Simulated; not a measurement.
# C2H7ClSi: ladder of methods at one geometry in Python

How do the methods compare on C2H7ClSi, in result and in cost? Aim: a ladder of methods at one geometry, for C2H7ClSi, run from a script.

Computed with an electronic-structure code through its Python package. The levels of theory stand in the script.

## Step 1: The structure

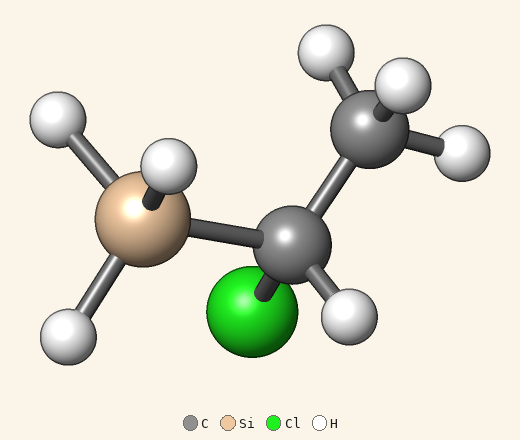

The structure that the script starts from, seen from a chosen angle (carbon grey, silicon light orange, chlorine green, hydrogen white).

The script holds or builds the structure itself.

## Step 2: The code

File methods.py:

```python
# -*- coding: utf-8 -*-
'''One geometry of C2H7ClSi, method by method.'''

from pathlib import Path

import dft as az
from ase import Atoms
import numpy as np

atoms = Atoms(['C', 'C', 'Si', 'Cl', 'H', 'H', 'H', 'H', 'H', 'H', 'H'], positions=[
    (-0.6967, 1.181, -0.0631),
    (-0.2537, -0.1217, -0.5967),
    (0.9429, -1.0058, 0.4766),
    (-1.5837, -1.1939, -0.8416),
    (-1.4516, 1.6733, -0.7943),
    (-1.2479, 1.1464, 0.8937),
    (0.1135, 1.9303, 0.0566),
    (0.2319, 0.0461, -1.5925),
    (0.4168, -1.2576, 1.883),
    (2.1899, -0.1634, 0.6949),
    (1.404, -2.2916, -0.0959),
])
geometry = az.Crystal.molecule_from_ase(atoms)

calc = geometry.calculation().basis(gaussian='def2-SVP')

print('functional    E (Ha)        dipole (D)   HOMO (eV)  LUMO (eV)')
for name in ['pbe0', 'lc_wpbe', 'blyp', 'r2scan0', 'revpbe']:
    rep = calc.functional(name).forces().orbitals().run(threads=1, runs_dir='runs').report
    lines = Path(rep['orbitals_path']).read_text().splitlines()
    field_of = lambda key: [line.split('=')[1].strip() for line in lines if line.startswith(key)]
    orbitals = [(27.211386 * float(e), s, float(n)) for e, s, n in zip(field_of('Ene='), field_of('Spin='), field_of('Occup='))]
    homo = max(e for e, _, n in orbitals if n > 0.5)
    lumo = min(e for e, _, n in orbitals if n < 0.5)
    dipole = 4.803205 * np.linalg.norm(rep['charge_distribution']['dipole_moment_e_ang'])
    print(f'{name:10s} {rep["free_energy_ev"] / 27.211386246:14.6f} {dipole:9.3f} {homo:11.3f} {lumo:10.3f}')
```

## Step 3: The run

Command:

```sh
python methods.py
```

Log:

```text
functional    E (Ha)        dipole (D)   HOMO (eV)  LUMO (eV)
pbe0          -829.432129     1.447      -7.907      0.888
lc_wpbe       -829.543345     1.501     -10.661      3.178
blyp          -829.727648     1.292      -6.365      0.135
r2scan0       -829.685765     1.507      -8.123      1.070
revpbe        -829.630220     1.370      -6.524      0.065
```

Run time: 23 s. Hardware: 1 thread of Arm Neoverse V1, shared host; peak memory 0.29 GiB.

Lines on the test bed's own set-up are left out of the output.

A comment line of the script is reworded here; the code is as run.

## Step 4: The runs side by side

One row for each of the 5 runs:

```
run  functional  energy (eV)  SCF cycles  CPU time (s)
  1        pbe0  -22569.9980          17           4.6
  2     lc_wpbe  -22573.0244          16             4
  3        blyp  -22578.0395          19           3.4
  4     r2scan0  -22576.8998          17           7.4
  5      revpbe  -22575.3884          17           3.3
```

Totals hang on method, basis and potentials, so only like runs compare.

The fields below are those of run 1.

## Step 5: Pictures from the orbitals

Orbitals, density, ELF and potential are computed afterwards from the orbital file.

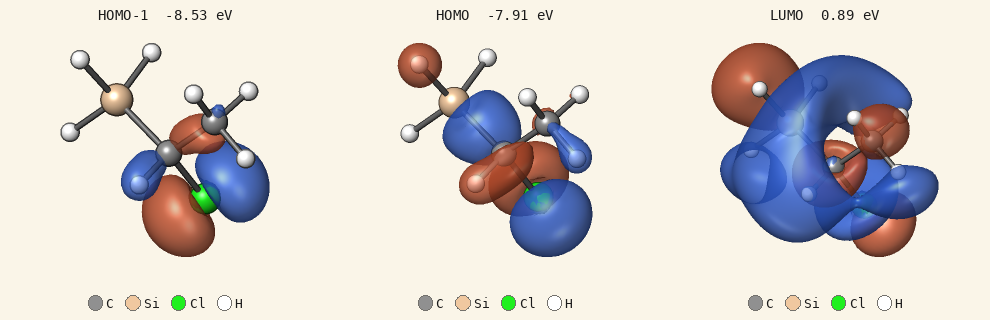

PBE0/def2-SVP orbitals near the gap, drawn at the value that encloses 70 % of each; the two colours are the two signs.

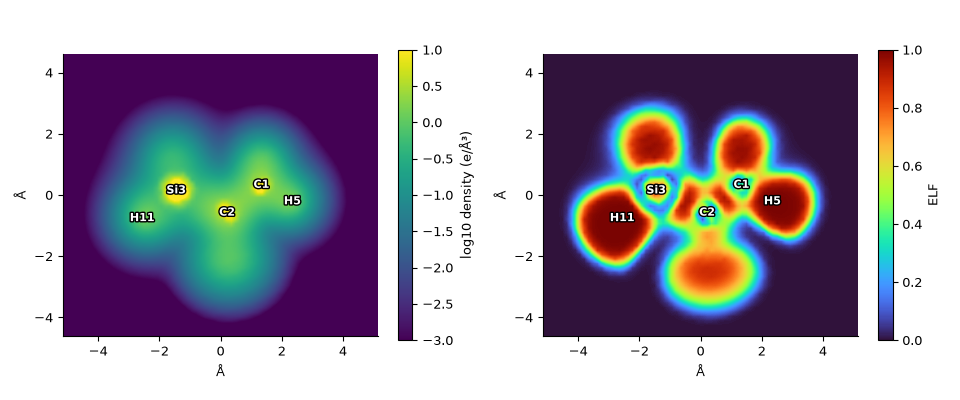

Density (left) and ELF (right) in a plane through or near 5 of the atoms.

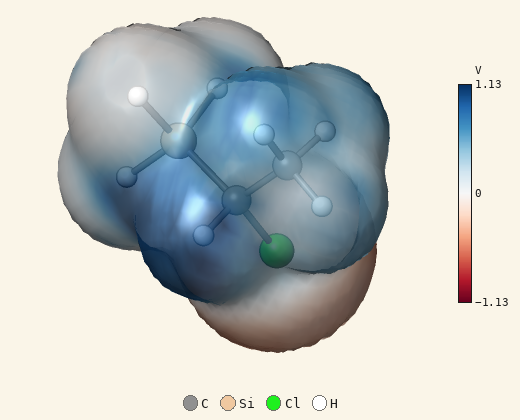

The potential that a unit positive charge feels on the 0.002 e/bohr³ surface, from -0.53 V near Cl4 to 1.13 V near H8.

## Step 6: Summary of results

| quantity | value |
| --- | --- |
| runs compared | 5 |
| HOMO-LUMO gap of the mean field (PBE0/def2-SVP) | 8.79 eV |

In words: All 5 runs converged, in 16 to 19 cycles. Reading the output:
- The geometry is a force-field or estimated start, not a minimum of this method, and the basis set is short of its limit. A lower total doesn't mark the better method: functionals have no common bound, and MP2 and coupled cluster aren't variational.
- Levels such as HOMO and LUMO are orbital energies: with these approximate functionals they aren't the ionisation energy and electron affinity, and their gap isn't the fundamental gap.
